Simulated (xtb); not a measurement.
**CH5BGaN (SMILES [GaH2][N]1BC1): GFN2-xTB**

Wanted: a geometry optimisation of CH5BGaN. 

The calculation is run with xtb 6.7.1 later snapshot.

5 further runs of the same task are left out: 5 set aside as unsound or not needed.

### 1 The system as given

CH5BGaN: 9 atoms, total charge 0, spin state singlet. As SMILES, `[GaH2][N]1BC1`. All atoms were displaced at random from a relaxed shape. The run starts from this shape.

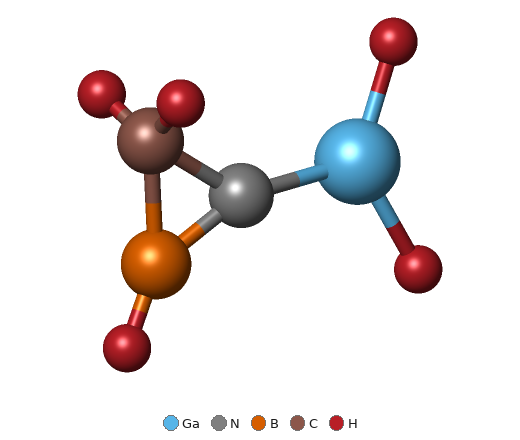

Viewed from a chosen angle; gallium blue, nitrogen grey, boron orange, carbon brown, hydrogen red.

### 2 A structure relaxation at GFN2-xTB

geom.xyz reads:

```xyz
9

Ga    -0.721510     1.438570    -0.867900
N      0.180940     0.063410    -0.111730
B      1.137610    -0.978150    -0.128330
C      0.014230    -0.993070     0.985020
H      0.101240     2.124000    -2.138850
H     -2.013460     1.911310    -0.141810
H      2.083960    -1.351470    -0.569240
H     -0.739630    -1.625490     0.865200
H      0.048060    -0.547370     1.949730
```

Command:

```
xtb geom.xyz --uhf 0 --opt vtight --gfn 2 > geom.out 2> xtb.err
```

Log:

```text
* xtb version 6.7.1
[...]
          :  # basis functions                  27          :
[...]
          :  # electrons                        20          :
[...]
          :  Hamiltonian                  GFN2-xTB          :
[...]
          :  net charge                          0          :
          :  unpaired electrons                  0          :
[...]
   *** convergence criteria satisfied after 13 iterations ***
[...]
   *** GEOMETRY OPTIMIZATION CONVERGED AFTER 19 ITERATIONS ***
[...]
   *** convergence criteria satisfied after 3 iterations ***
[...]
         ::                     SUMMARY                     ::
         :::::::::::::::::::::::::::::::::::::::::::::::::::::
         :: total energy             -10.007656909946 Eh    ::
         :: gradient norm              0.000051226699 Eh/a0 ::
         :: HOMO-LUMO gap              4.341367588417 eV    ::
         ::.................................................::
         :: SCC energy               -10.119579669731 Eh    ::
         :: -> isotropic ES            0.043379497159 Eh    ::
         :: -> anisotropic ES          0.004864037155 Eh    ::
         :: -> anisotropic XC          0.004498954428 Eh    ::
         :: -> dispersion             -0.004461078249 Eh    ::
         :: repulsion energy           0.111922759785 Eh    ::
         :: add. restraining           0.000000000000 Eh    ::
         :: total charge              -0.000000000000 e     ::
         :::::::::::::::::::::::::::::::::::::::::::::::::::::
[...]
        10        2.0000           -0.3869873             -10.5305 (HOMO)
        11                         -0.2274450              -6.1891 (LUMO)
[...]
     #   Z          covCN         q      C6AA      α(0)
     1  31          2.641     0.184   214.071    32.811
     2   7          2.551    -0.253    26.596     7.659
     3   5          2.690     0.257    17.657     7.056
     4   6          3.681    -0.074    22.140     6.739
     5   1          0.903    -0.055     4.216     3.213
     6   1          0.903    -0.061     4.366     3.269
     7   1          0.945    -0.057     4.256     3.225
     8   1          0.925     0.029     2.602     2.522
     9   1          0.925     0.029     2.605     2.524
[...]
molecular dipole:
                 x           y           z       tot (Debye)
 q only:        0.157      -0.254       0.111
   full:       -0.121       0.054       0.052       0.361
molecular quadrupole (traceless):
[...]
          | TOTAL ENERGY              -10.007656909946 Eh   |
          | GRADIENT NORM               0.000051226699 Eh/α |
          | HOMO-LUMO GAP               4.341367588417 eV   |
           -------------------------------------------------
[...]
```

Standard error:

```text
normal termination of xtb
```

Wall time 0.083 s (1 thread of Arm Neoverse V1, shared host).

Steps, from the record of the run:

| step | energy from the first frame kept (eV) |
| --- | --- |
| 0 | 0.0000 |
| 1 | -0.3619 |
| 2 | -0.4001 |
| 3 | -0.4184 |
| 4 | -0.4244 |
| 5 | -0.4331 |
| 6 | -0.4379 |
| 7 | -0.4441 |
| 8 | -0.4486 |
| 9 | -0.4499 |
| 10 | -0.4501 |
| 11 | -0.4503 |
| 12 | -0.4503 |
| 13 | -0.4503 |
| 14 | -0.4503 |
| 15 | -0.4503 |
| 16 | -0.4503 |
| 17 | -0.4504 |
| 18 | -0.4504 |

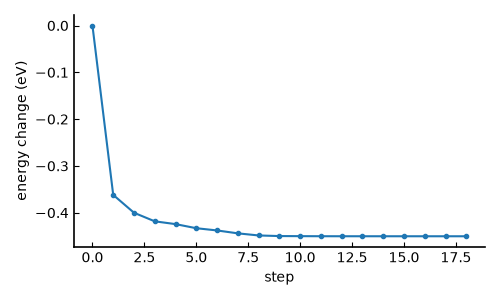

Energy along the run.

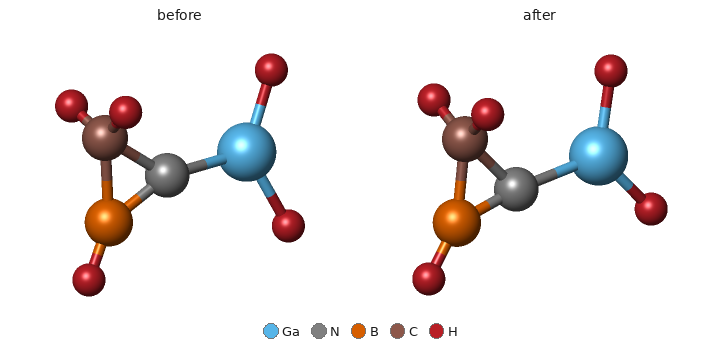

Before and after, at one scale.

After the run. Bond lengths: Ga1–N2 1.833 Å, N2–B3 1.372 Å, N2–C4 1.509 Å, B3–C4 1.533 Å, Ga1–H5 1.560 Å, Ga1–H6 1.560 Å, B3–H7 1.151 Å, C4–H8 1.087 Å, C4–H9 1.087 Å. Some angles: Ga1–N2–B3 172.9°, Ga1–N2–C4 123.0°, B3–N2–C4 64.1°, N2–B3–C4 62.3°, N2–C4–B3 53.6°, N2–Ga1–H5 121.9°, N2–Ga1–H6 114.3°, N2–B3–H7 142.8°, C4–B3–H7 154.9°, N2–C4–H8 115.8°.

### 3 What came out

At GFN2-xTB:

| quantity | value |
| --- | --- |
| total energy at the end | -10.00766 Eh |
| dipole moment | 0.36 D |
| HOMO energy | -10.53 eV |
| LUMO energy | -6.19 eV |
| HOMO–LUMO gap | 4.34 eV |
| dispersion energy | -11.71 kJ/mol |
| mean polarisability (D4 model) | 69.0 bohr³ |

At the final geometry: Bond lengths: Ga1–N2 1.833 Å, N2–B3 1.372 Å, N2–C4 1.509 Å, B3–C4 1.533 Å, Ga1–H5 1.560 Å, Ga1–H6 1.560 Å, B3–H7 1.151 Å, C4–H8 1.087 Å, C4–H9 1.087 Å. Some angles: Ga1–N2–B3 172.9°, Ga1–N2–C4 123.0°, B3–N2–C4 64.1°, N2–B3–C4 62.3°, N2–C4–B3 53.6°, N2–Ga1–H5 121.9°, N2–Ga1–H6 114.3°, N2–B3–H7 142.8°, C4–B3–H7 154.9°, N2–C4–H8 115.8°. The optimisation took 19 steps and changed the energy by -0.450 eV. Mulliken charges run from -0.25 on N2 to +0.26 on B3.
